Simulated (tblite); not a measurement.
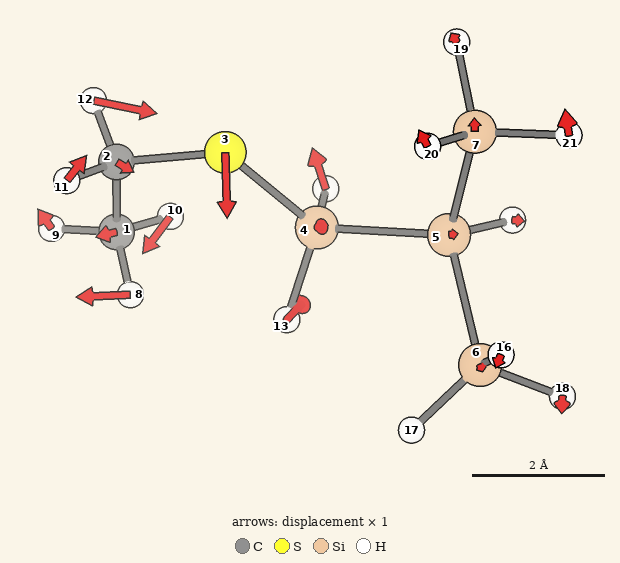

This is a relaxation of C2H14SSi4. The starting structure is drawn; red arrows show the displacements, at their true length. The two geometries are superimposed by the best rigid fit.

A ball-and-stick model, seen at a tilt.

Computed with GFN2-xTB geometry optimisation, gas phase (tblite). 

> Describe the change and its energy.

After 101 geometry steps the energy has fallen by 0.749 eV. The largest move after the best rigid fit is that of the S atom, 1.03 Å. Largest moves by element: S 1.03 Å, H 1.01 Å, C 0.36 Å, Si 0.31 Å. Some distances before and after: Si–Si 2.221 → 2.333 Å, S–Si 2.120 → 2.158 Å, C–H 1.122 → 1.090 Å, H–Si 1.492 → 1.468 Å. Among the angles between lasting bonds that change: Si–Si–H 107.0° → 117.8°, Si–Si–H 108.4° → 118.8°, S–Si–Si 113.9° → 104.6°. Among other motions, groups turn about C–S by about 65°, Si–Si by about 35°, S–Si by about 25°. The run took 1.1 s on 1 thread of Arm Neoverse V2 (shared host).
